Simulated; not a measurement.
# Energy of Be along an even scaling of the cell

System: Be (2 atoms in the cell).
Method: DFT, revPBE, plane waves (420 eV) with PAW, scalar-relativistic, no spin polarisation.

The 6 runs differ only in the geometry, by an even scaling of the cell at fixed fractional positions.

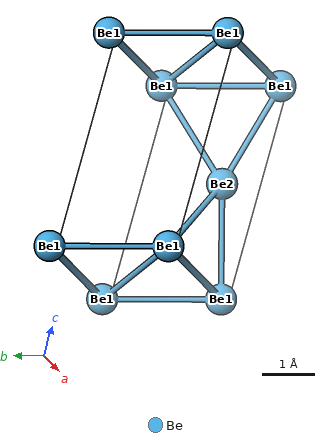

Figure 1. The structure of run 4 (ball-and-stick view of the cell of the calculation, seen at an oblique angle; atoms are numbered from 1 in the order of the input).

**Input of run 4**
```yaml
crystal:
  lattice:
    - [-1.5565696553, 1.2758983157, 1.1387033144]
    - [1.2758983157, -1.5565696553, 1.1387033144]
    - [2.8103300757, 2.8103300757, -1.6527533869]
  atoms:
    - { symbol: Be, position: [0.9583877706, 0.0416122294, 0.0] }
    - { symbol: Be, position: [0.7916122294, 0.2083877706, 0.5] }
hamiltonian:
  xc: revpbe
  pseudopotentials:
    kind: paw
    paw:
      Be: "pseudopotentials/Be.paw"
basis:
  ecutwfc: 420
  fft_grid_basis: typed
kpoints:
  mp_grid: { grid: [29, 29, 14], shift: [0, 0, 0] }
magnetization:
  spin_polarized: false
scf:
  occupations: { method: fermi_dirac, width: 0.1 }
output:
  stress: true
```

Run 3 differs from it as follows:
```diff
-    - [-1.5565696553, 1.2758983157, 1.1387033144]
-    - [1.2758983157, -1.5565696553, 1.1387033144]
-    - [2.8103300757, 2.8103300757, -1.6527533869]
+    - [-1.5155881154, 1.2423063222, 1.1087234062]
+    - [1.2423063222, -1.5155881154, 1.1087234062]
+    - [2.7363393912, 2.7363393912, -1.6092395109]
```

**Results, with one run withheld**

```csv
run,volume per atom (Å³),"free energy per atom, from the lowest run given (meV)",pressure (GPa)
1,7.114,47.13,18.73
2,7.437,17.01,11.35
3,7.761,?,?
4,8.407,0.00,−4.37
5,8.731,12.64,−8.05
6,9.054,32.11,−11.16
```

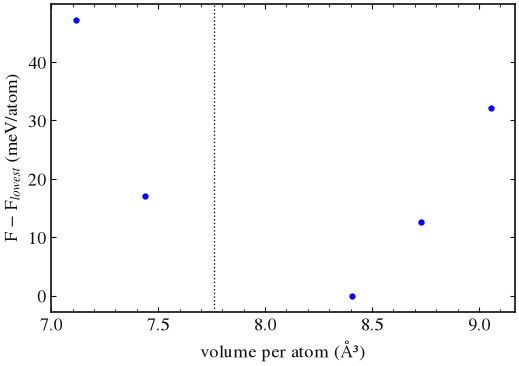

Figure 2. Free energy per atom of the runs given; the dotted line marks run 3.

What should run 3 give?

A cubic polynomial in V^(−2/3) (the Birch–Murnaghan form), fitted to the 5 runs given, misses them by at most 0.02 meV per atom. With x = V^(−2/3) − 0.24814 Å⁻², it reads F = −4.5634 − 31.741 x + 1.0951e+05 x² − 1.4769e+05 x³ (meV per atom). At run 3 it gives 0.48 meV per atom, and the run itself gives 0.51. The slope of the fit gives a pressure −dF/dV of 5.17 GPa there, and the run prints 5.17 GPa. The fit has its minimum at 8.083 Å³ per atom, where V d²F/dV² gives 119 GPa. Cell shape and fractional positions are held, so this is the stiffness under even scaling; the relaxed bulk modulus wasn't computed.

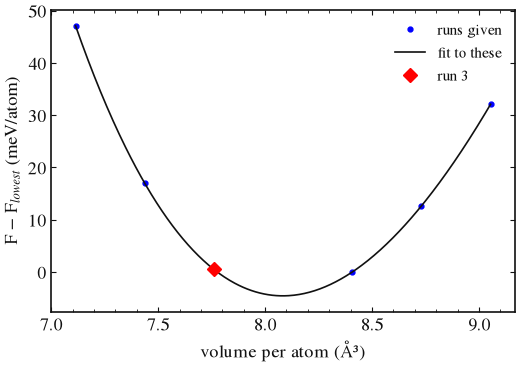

Figure 3. The fit and the withheld run.

**Output, shortened to warnings, some set-up lines, iterations and results (run 3)**
```
Basis set: ecut = 420 eV, 311 PW (Γ)
Symmetry: 4 space group operations
k-points: 3060 of 11774
Initial density: superposition of atomic densities (neutral atoms: chi_scale 0, normalization atom), corrected by the library's trained network
[...]
SCF iter   1: F=—  HF=-186.873695 eV  |F-HF|=—  |Δ(HF+E_count)|=         —  Δρ=2.20e-3  dr2=5.59e-4  ethr=1.77e-3  ⟨swp⟩=5.4  Hψ=157385  notcnv=0
SCF iter   2: F=—  HF=-186.873805 eV  |F-HF|=—  |Δ(HF+E_count)|=   1.11e-4  Δρ=1.37e-3  dr2=2.20e-4  ethr=1.40e-5  ⟨swp⟩=1.2  Hψ=43613  notcnv=0
SCF iter   3: F=—  HF=-186.873766 eV  |F-HF|=—  |Δ(HF+E_count)|=   3.99e-5  Δρ=3.13e-5  dr2=5.31e-8  ethr=5.51e-6  ⟨swp⟩=1.0  Hψ=18360  notcnv=0
SCF iter   4: F=—  HF=-186.873766 eV  |F-HF|=—  |Δ(HF+E_count)|=   7.24e-8  Δρ=6.67e-6  dr2=5.63e-9  ethr=1.33e-9  ⟨swp⟩=2.0  Hψ=24572  notcnv=0
SCF iter   5: F=-186.873766 eV  HF=-186.873766 eV  |F-HF|=5.77e-12  |Δ(HF+E_count)|=  5.24e-10  Δρ=4.47e-7  dr2=1.39e-11  ethr=1.41e-10  ⟨swp⟩=1.0  Hψ=18360  notcnv=0
SCF iter   6: F=-186.873766 eV  HF=-186.873766 eV  |F-HF|=5.68e-14  |Δ(HF+E_count)|=  1.11e-11  Δρ=3.10e-8  dr2=8.07e-14  ethr=1.00e-12  ⟨swp⟩=1.0  Hψ=46695  notcnv=0
SCF 1 converged in 6 iterations: F = -186.873766 eV  dr2 = 8.07e-14
SCF converged after 6 iterations
Free energy (F): -186.873766 eV
Harris-Foulkes:  -186.873766 eV  (|F-HF|=5.68e-14)
Internal energy: -186.869802 eV  (E = F + TS)
E sigma→0 (E₀):  -186.871784 eV
Entropy (-TS):   -0.003964 eV (-1.982 meV/atom)
Fermi energy:    8.469346 eV
--- Per-component energies (eV) ---
  E_band       = 13.044080
  E_kinetic    = 42.451857
  E_local      = 6.204699  (includes V_loc(G=0)·N_el)
  E_nonlocal   = 8.694922
  E_hartree    = 0.087610
  E_xc         = -39.821586
  E_vxc        = -41.854677  (∫ρ·V_xc dr)
  E_paw        = -120.470160  (= ΣΔE_a)
  E_vpaw       = -2.627940  (= ΣTr[D̂ρ^β])
  E_aug_tail   = -0.000001  (compensation charges beyond the density's cutoff)
  E_ewald      = -84.005298
  E_core_change = -0.011845  (= ΣΔE_core)
  E_smearing   = -0.003964  (= −TS)
  E_closure    = 0.000000  (closes the sum)
  Σ components = -186.873766   (vs F -186.873766, Δ=0.00e0)
--- Stress (GPa, compression-positive) ---
        5.426350       0.919718       0.129098
        0.919718       5.426350       0.129098
        0.129098       0.129098       4.670044
  P = ⅓ Tr σ = 5.1742 GPa (51.742 kbar)
```

Time and hardware: 6 timed runs behind this (revPBE equation of state; inputs of 2 atoms) took 11 to 13 s of wall time each (median 12 s), on 2 threads (processor not recorded). The program was a development build.
